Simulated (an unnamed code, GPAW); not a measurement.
# Ballistic transport through ethene-1,2-dithiol between two Cu chains, from relaxation to T(E), part 2 of 3

Aim: the conductance of ethene-1,2-dithiol between two Cu chains after relaxation, and whether geometry, basis or functional moves it most.

GPAW 26.7.0 and the unnamed code; unnamed-code plane waves; relaxation of the junction with the lead ends held; PAW set soft_1 (the session's first sound run).

So far. Step 2 (Relaxation): The relaxation lowered the energy of the cell by 0.735 eV.

## 3. Plane waves, PBE

Plane waves give the reference curve, free of the bias of atom-centred orbitals.

This step: unnamed-code plane waves; Landauer transmission by layers, zero bias; PAW set soft_1 (unnamed code).

Contents of input.yaml:

```yaml
crystal:
  lattice:
    - [9.4035348387, 0.0, 0.0]
    - [0.0, 9.0, 0.0]
    - [0.0, 0.0, 32.1117774331]
  atoms:
    - { symbol: Cu, position: [0.5, 0.5, 0.0358124057] }
    - { symbol: Cu, position: [0.5, 0.5, 0.107437217] }
    - { symbol: Cu, position: [0.5, 0.5, 0.1790620283] }
    - { symbol: Cu, position: [0.5, 0.5, 0.2506868396] }
    - { symbol: Cu, position: [0.5354118329, 0.4029934432, 0.3191650309] }
    - { symbol: Cu, position: [0.4785622431, 0.486310935, 0.387168993] }
    - { symbol: S, position: [0.3600404275, 0.4963210537, 0.4444410444] }
    - { symbol: H, position: [0.6541026177, 0.4956500348, 0.4820945316] }
    - { symbol: C, position: [0.4310532367, 0.4925453917, 0.4935715474] }
    - { symbol: C, position: [0.5715660352, 0.4959536178, 0.5061434909] }
    - { symbol: H, position: [0.3485899192, 0.4887438162, 0.5176242978] }
    - { symbol: S, position: [0.6423368165, 0.5036385317, 0.5552677496] }
    - { symbol: Cu, position: [0.5245608126, 0.4878755912, 0.6125858825] }
    - { symbol: Cu, position: [0.4752257822, 0.3999549046, 0.6806645187] }
    - { symbol: Cu, position: [0.5, 0.5, 0.7493131604] }
    - { symbol: Cu, position: [0.5, 0.5, 0.8209379717] }
    - { symbol: Cu, position: [0.5, 0.5, 0.892562783] }
    - { symbol: Cu, position: [0.5, 0.5, 0.9641875943] }
kpoints:
  mp_grid: { grid: [1, 1, 3] }
hamiltonian:
  xc: pbe
  pseudopotentials: { kind: paw, paw: { folder: soft_1 } }
scf:
  occupations: { method: fermi_dirac, width: 0.1 }
output:
  transmission:
    leads: [[0, 1]]
    e_range: [-2, 2]
    de: 0.025
    kmesh: [1, 1]
    reduced_basis: true
  write_potential: true
  write_density: true
  volumetric_format: npy
```

Started as:

```bash
$ dft run input.yaml --threads 4 --pin off --max-ram 8192MiB --backend cpu --events-out ev --progress --plain --runs-dir out
```

Numbers of over 12 decimals in the logs are rounded to 6 here.

The log of the run:

```text
[...]
Crystal: 18 atoms, lattice volume = 2717.678 Å³
Basis set: ecut = 420 eV, 53039 PW (Γ)
Bands: 150, of which v1, the nominal top of the filled ones, is band 125 counted from 1 (124 counted from 0)
Symmetry: 1 space group operations
[...]
k-points: 2 of 3 (time reversal used)
[...]
SCF iter   1: F=—  HF=-81824.278035 eV  |F-HF|=—  |Δ(HF+E_count)|=         —  Δρ=4.75e-2  dr2=6.08e1  ethr=3.10e-3  ⟨swp⟩=8.0  Hψ=1479  notcnv=0
[...]
SCF iter  17: F=-81816.669578 eV  HF=-81816.669578 eV  |F-HF|=1.02e-7  |Δ(HF+E_count)|=   3.55e-7  Δρ=1.58e-6  dr2=7.09e-8  ethr=4.00e-11  ⟨swp⟩=14.5  Hψ=1077  notcnv=0
SCF 1 converged in 17 iterations: F = -81816.669578 eV  dr2 = 7.09e-8
[...]
transmission: 40 of 240 steps passed
transmission: 80 of 240 steps passed
[...]
transmission: 240 of 240 steps passed
WARN: The output density's exchange-correlation potential varies sharply where the density is thin. Do not read a vacuum level from v_tot or v_xc, or from such a field of the output density. On a cell that repeats whose density bears no net charge and no dipole along the vacuum's axis use v_es (v_loc + v_h of the components); under efield.dipole_correction with no amplitude use v_es + v_field, which holds any externa [...]
SCF converged after 17 iterations
Free energy (F): -81816.669578 eV
[...]
Internal energy: -81816.153065 eV  (E = F + TS)
E sigma→0 (E₀):  -81816.411322 eV
Entropy (-TS):   -0.516513 eV (-28.695 meV/atom)
Fermi energy:    -3.729924 eV
[...]
--- Band table (eV) ---
  k-point 0: bands = [... 121 lower, -4.0166, -3.9704, -3.9618, -3.9147, -3.7244, -3.3699, -2.6563, -1.8130, ... 21 higher]
  k-point 1: bands = [... 121 lower, -4.0174, -3.9706, -3.9607, -3.9366, -3.6860, -3.4000, -2.6349, -1.8419, ... 21 higher]
--- Transmission ---
  basis      : 737 plane waves across, 40 finite elements along
  points     : 1, standing for a mesh of 1 x 1
  filling    : by the input's occupations and mesh, since the crystals that have channels conduct as metals do. If one of these is a semiconductor, that mesh has misplaced its level
  energies   : 161 from -2.000000 to 2.000000 eV about the Fermi level, 0.025000 eV apart; the leads are filled to 0.000000 eV, and channels, transmission and decay are at 0.000000 eV
  crystal 0  : Cu1, at the sites [0, 1], period 2.3000 Å, over 18.40 Å; its Hamiltonian steps by up to 37.2 meV: too much for a lead, lay more layers or, if its atoms are ordered, name the step of that order
    offset         : up to 0.0000 Å between an atom of the period and one for which it stands
    filled         : 140.0 meV over the level at which it is neutral
    channels       : 1.000000e0 a spin
    conductance    : 9.1730e13 S/m² at 300 K; may be off by some 0.0 % by where its bands' edges are placed, 36.6 % from the distance to neutral
  junction   : crystal 0 to crystal 0, 0.70 to 30.51 Å
    transmission   : 4.855981e-1 a spin
    error estimate : 3.775716e-5 a spin from the reduction of the transverse basis, at the most 6.337003e-4 at -1.350000 eV
    conductance    : 4.2104e13 S/m² at 300 K (3.8577e13 on every other energy)
    error estimate : 8.4 % from the energy spacing and 0.0 % from band edges of the leads and from resonances (wavevectors taken as independent; lower de), 0.0 % from the reduction of the transverse basis, 167.8 % from the steps of its leads' Hamiltonians or their offsets (lay more layers), 90.0 % from the distance to neutral
    resistance     : 1.2843e-2 Ω µm² beyond half of each lead's own
```

Elapsed: 2.5 min, on 4 threads of Arm Neoverse V1, shared host; peak memory 3.6 GiB.

This step gave:

```yaml
smearing_term_ts: 0.5165 eV
lead_level: 0 eV from the Fermi level
transmission_at_the_fermi_level_one_spin: 0.4856
open_channels_of_the_lead_at_the_fermi_level_one_spin: 1
step_of_the_potential_along_the_lead: 37.2 meV
offset_of_the_lead: 0 Å
filling_of_the_lead_less_its_bulk_value_in_size: 140 meV
conductance: 0.4599 G₀
```

One spin. Table of transmission, zone mean by energy, zero at the Fermi level:

```csv
energy (eV),"transmission, zone mean"
-2.0000,0.878
-1.9250,0.999
-1.7500,0.523
-1.6750,1.04
-1.5000,0.473
-1.4500,1.04
-1.3500,0.998
-1.2500,0.103
-1.0000,0.252
-0.7500,0.324
-0.5000,0.0254
-0.2500,0.0426
0.0000,0.486
0.2500,0.0203
0.5000,0.00561
0.7500,0.00337
1.0000,0.00291
1.2500,0.00314
1.5000,0.00392
1.7500,0.00532
2.0000,0.00751
```

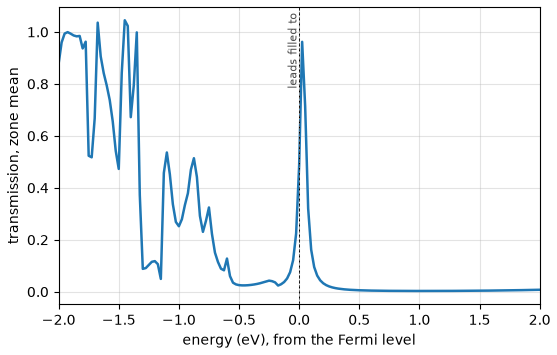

Transmission, zone mean against energy.

One spin. Open channels, zone mean against energy, zero at the Fermi level:

```csv
energy (eV),"open channels, zone mean"
-2.000,1
-1.500,3
-1.000,4
-0.500,4
0.000,1
0.500,1
1.000,1
1.500,1
2.000,1
```

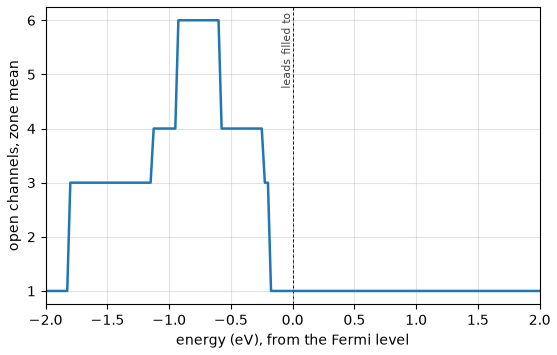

Open channels, zone mean against energy.

Crystal 0, spin -, k parallel (0, 0); distinct values, listed up to 1.5 1/Å. Im kz of the slowest decaying states against energy, zero at the Fermi level:

```csv
energy (eV),decay 1 (Å⁻¹),decay 2 (Å⁻¹),decay 3 (Å⁻¹),decay 4 (Å⁻¹)
-2.0000,0.333,0.334,0.671,1.11
-1.7500,0.572,1.01,1.02,1.29
-1.5000,0.444,0.887,0.888,1.27
-1.2500,0.247,0.700,0.701,1.24
-1.0000,0.318,0.319,1.22,1.23
-0.7500,1.20,1.21,1.21,1.33
-0.5000,0.384,0.384,1.18,1.19
-0.2500,0.732,0.733,1.16,1.16
0.0000,0.218,0.218,0.327,0.916
0.2500,0.315,0.315,0.464,1.05
0.5000,0.370,0.370,0.564,1.06
0.7500,0.402,0.402,0.642,1.03
1.0000,0.417,0.418,0.708,0.998
1.2500,0.420,0.421,0.763,0.963
1.5000,0.412,0.413,0.811,0.926
1.7500,0.393,0.394,0.854,0.889
2.0000,0.362,0.365,0.850,0.892
```

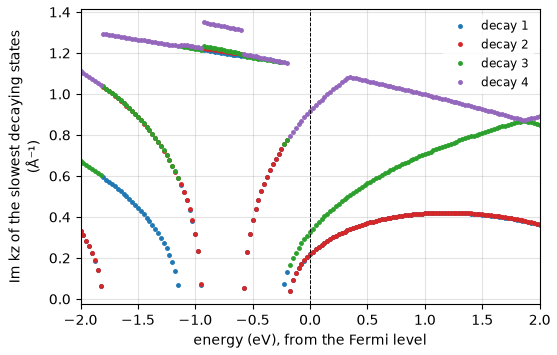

Im kz of the slowest decaying states, plotted against energy.

Crystal 0, spin -, k parallel (0, 0). The Re kz of states that move upwards by energy, zero at the Fermi level:

```csv
energy (eV),channel 1 (Å⁻¹),channel 2 (Å⁻¹),channel 3 (Å⁻¹),channel 4 (Å⁻¹),channel 5 (Å⁻¹),channel 6 (Å⁻¹)
-2.000,0.574,-,-,-,-,-
-1.500,-0.910,-0.909,0.686,-,-,-
-1.000,-0.603,-0.603,0.284,0.815,-,-
-0.500,-0.329,-0.329,0.593,1.03,-,-
0.000,0.749,-,-,-,-,-
0.500,0.848,-,-,-,-,-
1.000,0.926,-,-,-,-,-
1.500,0.995,-,-,-,-,-
2.000,1.06,-,-,-,-,-
```

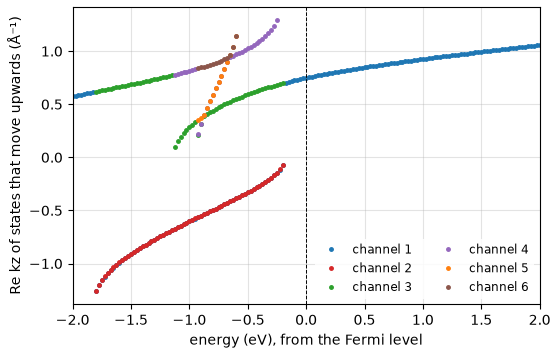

Re kz of states that move upwards, plotted against energy.

The electrostatic potential energy of an electron (with the applied field's), less the Fermi level, planar mean oscillates, so the rows of the table below give means over windows of 2.5 Å about each position, cut where the curve ends. Its maxima inside the range that stand out by 2 % of the span (Å: eV): 2.2: 4.93, 4.6: 4.90, 6.8: 4.89, 9.2: 4.72, 11.3: 4.71, 13.4: 4.53, 15.0: 4.31, 16.9: 4.31, 18.7: 4.53, 20.8: 4.71, 22.9: 4.73, 25.3: 4.89, 27.5: 4.90, 29.9: 4.93. Its first 14 minima: 1.2: 3.54, 3.4: 3.51, 5.8: 3.53, 8.0: 3.42, 10.3: 3.41, 12.5: 3.33, 14.3: 3.70, 16.1: 3.16, 17.8: 3.70, 19.6: 3.33, 21.9: 3.41, 24.1: 3.42, 26.3: 3.53, 28.7: 3.51.

Table of electrostatic potential energy of an electron (with the applied field's), less the Fermi level, planar mean by z; means over each step:

```csv
z (Å),"electrostatic potential energy of an electron (with the applied field's), less the Fermi level, planar mean (eV)"
0.0,4.22
2.5,4.23
5.0,4.24
7.5,4.21
10.0,4.16
12.5,4.06
15.0,3.77
17.5,3.95
20.0,4.09
22.5,4.09
25.0,4.18
27.5,4.20
30.0,4.23
```

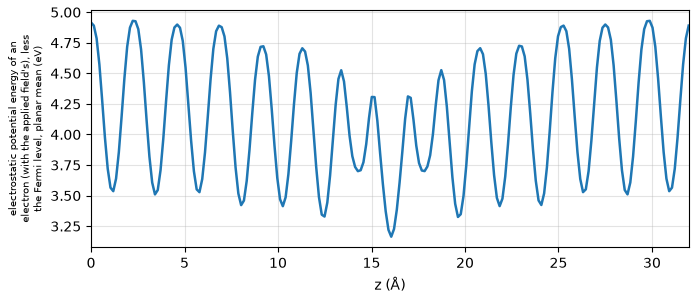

Electrostatic potential energy of an electron (with the applied field's), less the Fermi level, planar mean against z.

The valence density, planar mean oscillates, so the rows of the table below give means over windows of 2.23 Å about each position, cut where the curve ends. Its maxima inside the range that stand out by 2 % of the span (Å: e/Å³): 1.2: 0.324, 3.4: 0.325, 5.8: 0.322, 8.0: 0.327, 10.3: 0.329, 12.5: 0.319, 16.1: 0.0809, 19.6: 0.322, 21.9: 0.329, 24.1: 0.327, 26.3: 0.322, 28.7: 0.325, 30.9: 0.324. Its minima: 2.2: 0.0128, 4.6: 0.0123, 6.8: 0.0129, 9.1: 0.0134, 11.3: 0.0142, 13.2: 0.0263, 18.9: 0.0264, 20.8: 0.0142, 22.9: 0.0133, 25.3: 0.0129, 27.5: 0.0123, 29.9: 0.0128.

Table of valence density, planar mean by z; means over each step:

```csv
z (Å),"valence density, planar mean (e/Å³)"
1.11,0.100
3.34,0.100
5.57,0.100
7.80,0.100
10.03,0.101
12.26,0.102
14.49,0.0432
16.72,0.0571
18.95,0.106
21.18,0.103
23.41,0.101
25.64,0.0982
27.87,0.0968
30.10,0.0957
```

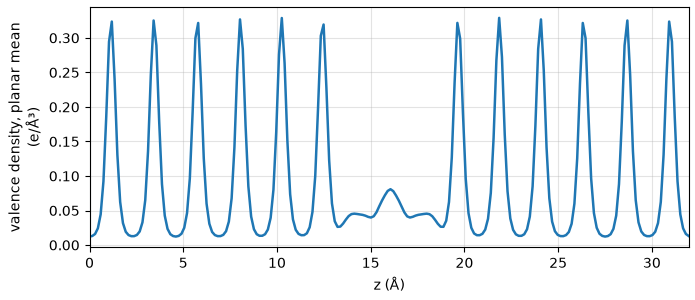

Valence density, planar mean, plotted against z.

The largest of the program's own error estimates on the conductance is 168 %. T at the Fermi level is 0.486; the potential still steps by 37.2 meV from one lead period to the next, more than the program accepts for a lead, so the cell is too short for a firm reference, and the program's own error estimates apply.

## 4. GPAW, dzp

Localised orbitals split the wire into layers that couple to their neighbours alone, which is what the Green's function method needs; double zeta with polarisation is the usual level for numbers.

This step: GPAW LCAO, PAW setups; Landauer transmission from Green's functions with principal layers (ASE), zero bias (GPAW 26.7.0).

Contents of run.py:

```python
import json
import numpy as np
from ase import Atoms
from ase.transport.calculators import TransportCalculator
from gpaw import GPAW, FermiDirac
from gpaw.lcao.tools import get_lcao_hamiltonian
from scipy.linalg import eigh

# The junction with lead layers at both ends, along the third cell vector
device = Atoms(
    ['Cu', 'Cu', 'Cu', 'Cu', 'Cu', 'Cu', 'S', 'H', 'C', 'C', 'H', 'S', 'Cu', 'Cu', 'Cu', 'Cu', 'Cu', 'Cu'],
    positions=[
        [4.70177, 4.50000, 1.15000],
        [4.70177, 4.50000, 3.45000],
        [4.70177, 4.50000, 5.75000],
        [4.70177, 4.50000, 8.05000],
        [5.03476, 3.62694, 10.24896],
        [4.50018, 4.37680, 12.43268],
        [3.38565, 4.46689, 14.27179],
        [6.15088, 4.46085, 15.48091],
        [4.05342, 4.43291, 15.84946],
        [5.37474, 4.46358, 16.25317],
        [3.27798, 4.39869, 16.62184],
        [6.04024, 4.53275, 17.83063],
        [4.93273, 4.39088, 19.67122],
        [4.46880, 3.59959, 21.85735],
        [4.70177, 4.50000, 24.06178],
        [4.70177, 4.50000, 26.36178],
        [4.70177, 4.50000, 28.66178],
        [4.70177, 4.50000, 30.96178]],
    cell=[[9.40353, 0.0, 0.0], [0.0, 9.0, 0.0], [0.0, 0.0, 32.11178]],
    pbc=True)

# One principal layer of the lead: the first 3 atoms of the device
lead = Atoms(
    ['Cu', 'Cu', 'Cu'],
    positions=[
        [4.70177, 4.50000, 1.15000],
        [4.70177, 4.50000, 3.45000],
        [4.70177, 4.50000, 5.75000]],
    cell=[[9.40353, 0.0, 0.0], [0.0, 9.0, 0.0], [0.0, 0.0, 6.9]],
    pbc=True)

settings = dict(mode='lcao', basis='dzp', xc='PBE', h=0.2,
                occupations=FermiDirac(0.1), maxiter=250,
                mixer=dict(beta=0.1, nmaxold=8, weight=100.0),
                convergence=dict(density=0.0001))
energies = np.arange(-2, 2 + 1e-9, 0.025)
eta = 0.0001
n1, n2 = 1, 1
# k and -k transmit alike, so half of the mesh across the current serves
mesh = [(i, j) for i in range(n1) for j in range(n2) if (i, j) <= (-i % n1, -j % n2)]
weights = np.array([1 if (i, j) == (-i % n1, -j % n2) else 2 for i, j in mesh]) / (n1 * n2)

# [... helper functions left out ...]
fermi_lead = ground_state(lead, (1, 1, 16), 'lead.txt')
fermi_device = ground_state(device, (1, 1, 3), 'device.txt')
# [... loop over the mesh left out, but for ...]
        # Shift the lead onto the potential of the device's first layer
        shift = ((H[:, 0, 0] - H0[:, 0, 0]) / S0[0, 0]).real.mean()
# [...]
kT = 8.617333e-5 * 300
bias = [0.1, 0.2, 0.5, 1.0, 1.5, 2.0]
# [... integrals and printing left out ...]
```

Started as:

```bash
$ OMP_NUM_THREADS=1 OPENBLAS_NUM_THREADS=1 python run.py
```

The log of the run:

```text
basis functions: device 242, principal layer 45
Fermi level: lead -3.7165 eV, device -3.5378 eV; lead shifted by -0.0214 eV
largest coupling past the next layer 4.59e-05 eV, largest misfit of the first layer 0.057 eV
  E-E_F (eV)   T (one spin)  [channel counts left out]
    -2.000    8.5815e-01
    -1.975    9.6387e-01
    -1.950    9.9615e-01
    -1.925    9.7780e-01
    -1.900    9.3811e-01
    -1.875    8.9690e-01
    -1.850    8.6400e-01
    -1.825    8.4343e-01
    -1.800    8.3720e-01
    -1.775    8.4909e-01
    -1.750    8.8711e-01
    -1.725    3.8864e-01
    -1.700    4.1925e-01
    -1.675    5.6934e-01
    -1.650    8.3248e-01
    -1.625    6.7970e-01
[...]
1.825    5.8005e-03
     1.850    6.0916e-03
     1.875    6.4019e-03
     1.900    6.7325e-03
     1.925    7.0847e-03
     1.950    7.4600e-03
     1.975    7.8596e-03
     2.000    8.2852e-03
conductance at 300 K: 0.42304 G0 a cell; thermopower -50.2 uV/K
current from the zero-bias T(E) at 0.1 V: 2.9971 uA
current from the zero-bias T(E) at 0.2 V: 4.7694 uA
current from the zero-bias T(E) at 0.5 V: 6.1885 uA
current from the zero-bias T(E) at 1.0 V: 6.893 uA
current from the zero-bias T(E) at 1.5 V: 8.9191 uA
current from the zero-bias T(E) at 2.0 V: 12.706 uA
```

This step gave:

| Quantity | Value |
| --- | --- |
| conductance | 0.4230 G₀ |
| largest coupling past the next principal layer | 4.59e-5 eV |
| largest misfit of the first principal layer | 0.05710 eV |
| shift that aligns the lead | -0.02138 eV |
| basis functions of the junction | 242 |
| basis functions of a principal layer | 45 |
| transmission at the Fermi level (one spin) | 0.4917 |

One spin. The transmission, zone mean by energy, zero at the Fermi level:

```csv
energy (eV),"transmission, zone mean"
-2.000,0.858
-1.950,0.996
-1.800,0.837
-1.650,0.832
-1.600,0.659
-1.400,0.839
-1.375,0.984
-1.325,0.992
-1.200,0.513
-1.000,0.120
-0.800,0.179
-0.600,0.0592
-0.400,0.0233
-0.200,0.0523
0.000,0.492
0.025,0.982
0.200,0.0235
0.400,0.00576
0.600,0.00307
0.800,0.00233
1.000,0.00218
1.200,0.00238
1.400,0.00291
1.600,0.00388
1.800,0.00553
2.000,0.00829
```

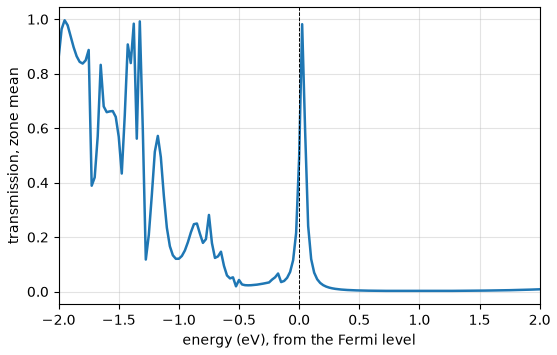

Transmission, zone mean, plotted against energy.

Not self-consistent under bias; the bias window is split evenly. The current through one cell, from the zero-bias transmission by bias:

```csv
bias (V),"current through one cell, from the zero-bias transmission (μA)"
0.100,3.00
0.200,4.77
0.500,6.19
1.000,6.89
1.500,8.92
2.000,12.7
```

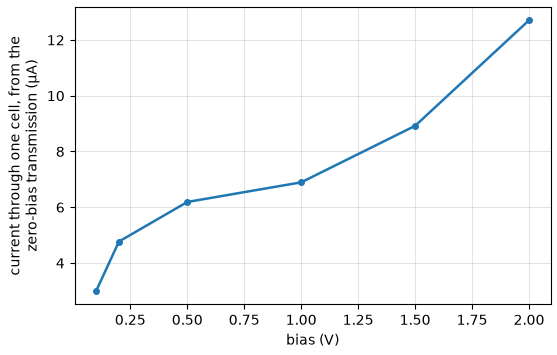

Current through one cell, from the zero-bias transmission, plotted against bias.

Table of transmission of the three most open eigenchannels by energy, zero at the Fermi level:

```csv
energy (eV),channel 1,channel 2,channel 3
-2.000,0.858,0,0
-1.800,0.837,0,0
-1.600,0.649,0.0101,7.1e-5
-1.400,0.829,0.00563,0.00473
-1.200,0.468,0.0394,0.00563
-1.000,0.0827,0.0322,0.00490
-0.800,0.155,0.0158,0.00738
-0.600,0.0498,0.00661,0.00276
-0.400,0.0228,2.8e-4,1.6e-4
-0.200,0.0522,5.6e-5,5.6e-6
0.000,0.492,0,0
0.200,0.0235,0,0
0.400,0.00576,0,0
0.600,0.00307,0,0
0.800,0.00233,0,0
1.000,0.00218,0,0
1.200,0.00238,0,0
1.400,0.00291,0,0
1.600,0.00388,0,0
1.800,0.00553,0,0
2.000,0.00829,0,0
```

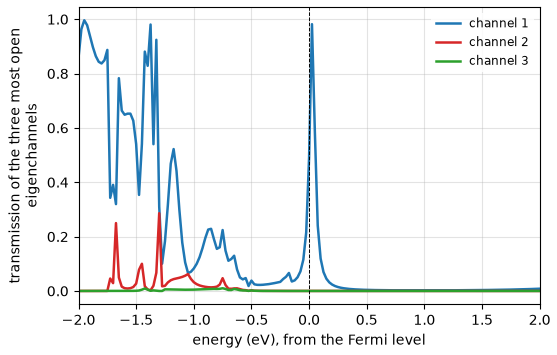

Transmission of the three most open eigenchannels against energy.

At the Fermi level T is 0.492 against 0.486 in plane waves. Couplings past the next layer reach 4.6e-5 eV, small enough to drop; the matrix elements of the cell's first layer differ from the bulk lead's by up to 0.057 eV. That layer keeps its own values in the calculation, and only beyond it is the lead taken as perfect. The Fermi levels of lead and junction count from different zeros of potential, one for each periodic cell; with both set to zero, the small remaining shift is what aligns them. By hand: G = 0.4230 × 77.48 μS = 32.8 μS, a resistance of 30.5 kΩ; at 0.1 V a linear junction would pass 3.28 μA, and the integral over the bias window gives 3.00 μA.

(Continued in part 3 of 3.)

[Logs are printed without paths, hosts, clocks, repeated set-up lines and the standing remarks that a program may print on its own settings, such as how far it seeks lower states.]

[Hosts, paths, dates, database ids (printed as entryN), source tags and the programs' standing remarks are cut or masked in the printed files.]
